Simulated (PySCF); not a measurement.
Run report: C$_{4}$H$_{3}$BF$_{2}$O, core-level calculation

The run: core-level calculation of C$_{4}$H$_{3}$BF$_{2}$O. Method and program: delta-SCF UKS SCAN, pcX-2 on the ionised atom, pcseg-1 elsewhere, spin-free X2C (PySCF 2.14.0).

Figures and captions count atoms from 1; the log counts them from 0 in places.

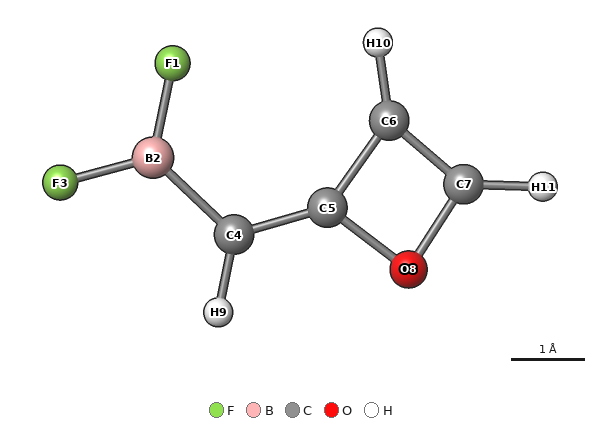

Figure 1. The structure as given in the input (ball-and-stick view, seen on its broad side; atoms are numbered from 1 in the order of the input). Bond lengths as drawn: B–C 1.54 Å, B–F 1.32 to 1.33 Å, C–C 1.34 to 1.47 Å, C–H 1.08 to 1.09 Å and C–O 1.39 to 1.40 Å.

## Input
```
{"job": {"kind": "xps"}, "charge": 0, "multiplicity": 1}
F      1.819205     1.332409     0.843035
B      1.857978     0.015060     0.986841
F      2.913792    -0.485154     1.603892
C      0.730282    -0.889561     0.465474
C     -0.330036    -0.361146    -0.153549
C     -0.890323     0.930512    -0.570836
C     -1.915830     0.195159    -1.041158
O     -1.433092    -1.059816    -0.670390
H      0.757287    -1.975928     0.583141
H     -0.593123     1.971420    -0.510420
H     -2.873220     0.300960    -1.551885
```

The first line tells a small driver script what to run in PySCF; the rest is the geometry in Å.

Machine: 1 CPU thread, shared host.

Launched with:
```bash
OMP_NUM_THREADS=1 python <driver script> task.json out
```

## The program's output
```
ground state, core basis on atom 0 (F), 158 functions
  cycle   1  E = -454.00429512  |g| = 8.53e-01
  cycle   2  E = -453.73623094  |g| = 1.49e+00
  cycle   3  E = -454.11892973  |g| = 2.06e-01
  cycle   4  E = -454.13000395  |g| = 7.95e-02
  cycle   5  E = -454.13124469  |g| = 3.90e-02
  cycle   6  E = -454.13159043  |g| = 1.33e-02
  cycle   7  E = -454.13162287  |g| = 6.86e-03
  cycle   8  E = -454.13163232  |g| = 1.36e-03
  cycle   9  E = -454.13163172  |g| = 8.02e-04
  cycle  10  E = -454.13163364  |g| = 7.89e-05
  E(ground) = -454.13705204 Eh
hole in F 1s of atom 0
[... 143 cycles left out ...]
  cycle  13  E = -434.29739769  |g| = 1.15e-03
  cycle  14  E = -434.29740279  |g| = 1.13e-03
  cycle  15  E = -434.29741094  |g| = 1.12e-03
  cycle  16  E = -434.29742056  |g| = 1.11e-03
  cycle  17  E = -434.29744234  |g| = 1.07e-03
  cycle  18  E = -434.29749186  |g| = 1.94e-03
  cycle  19  E = -434.29747998  |g| = 8.22e-04
  cycle  20  E = -434.29745762  |g| = 3.33e-03
  cycle  21  E = -434.29749082  |g| = 1.36e-03
  cycle  22  E = -434.29749570  |g| = 3.35e-04
  E(ion) = -434.29837913 Eh   <S^2> = 0.7874   hole on atom = 1.000   binding energy = 539.369 eV
```

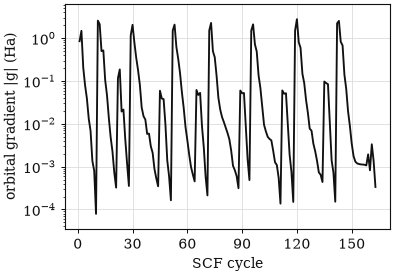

Figure 2. Convergence of the self-consistent field: orbital gradient |g| against the SCF cycle. All cycles printed in the log are drawn one after another.

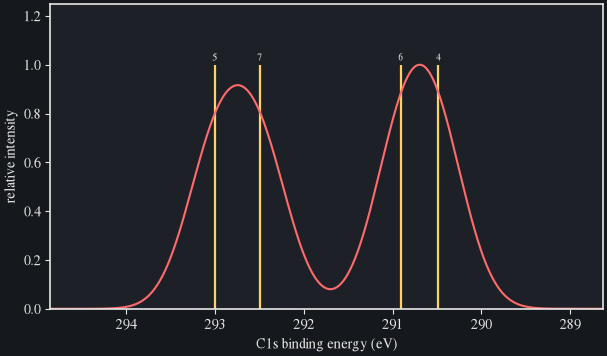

Figure 3. C1s binding energies by ΔSCF of the atoms computed, labelled by atom number, with a Gaussian envelope of 0.8 eV full width. They run from 290.49 eV (atom 4) to 293.00 eV (atom 5).

## Results in brief

- outcome: converged
- wall time: 47 s
- peak memory: 0.54 GiB

## Notes

The core-hole state is spin-contaminated.

Hardware: one thread of Arm Neoverse V2. The machine was shared with other jobs.
